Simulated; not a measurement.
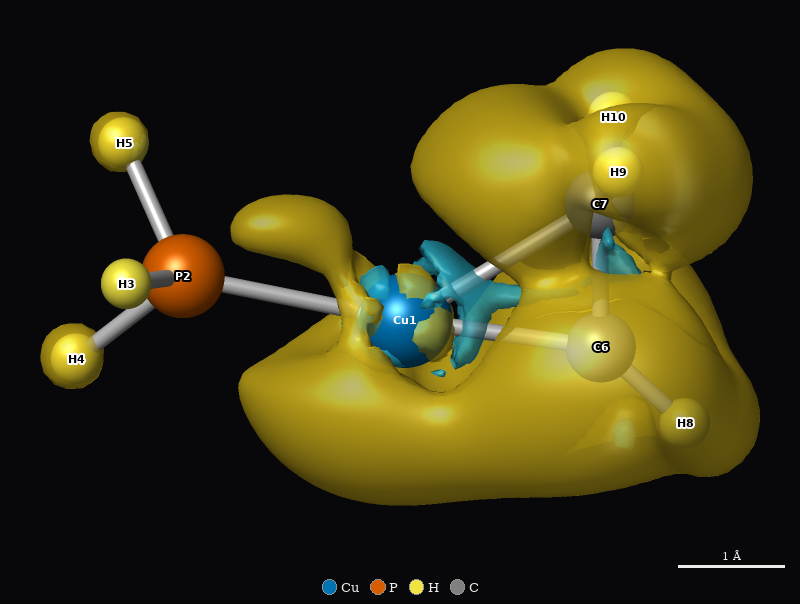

Figure. C₂H₆CuP (Cu(PH3)(vinyl)) (triplet). Isosurfaces of the spin density at +0.015 (yellow) and −0.015 e/Å³ (cyan), seen at a tilt.

Geometry: r2SCAN-D4/def2-SVP.

The calculation used UKS PBE0-D4/def2-TZVP.

| atom | x (Å) | y (Å) | z (Å) |
| --- | --- | --- | --- |
| Cu | 0.0026 | -0.5643 | -0.0481 |
| P | -0.1838 | -0.1920 | 2.0748 |
| H | 0.9968 | 0.1661 | 2.7842 |
| H | -0.6258 | -1.1931 | 2.9896 |
| H | -1.0190 | 0.8480 | 2.5872 |
| C | 0.2092 | -0.7532 | -1.9028 |
| C | 0.1086 | 0.6613 | -1.8376 |
| H | 0.3470 | -1.4683 | -2.7249 |
| H | 1.0022 | 1.3091 | -1.8658 |
| H | -0.8377 | 1.1864 | -2.0566 |

Question: Which atoms carry the spin?

Answer: The unpaired spin (2 electrons) lies mostly on C6 (about 0.9), C7 (about 0.4), Cu1 (about 0.3), H8 (about 0.1), H10 (about 0.1) and H9 (about 0.1), in electrons by Hirshfeld's partition.

Run time: the PBE0-D4/def2-TZVP single point behind this (10 atoms in its input) took 6.5 s on 4 threads of Arm Neoverse V1. Command: `dft run in.yaml --threads 4 --pin off --events-out ev --progress --plain --max-ram 3916MiB`. The host was shared, so the time is rough. The program was a development build.
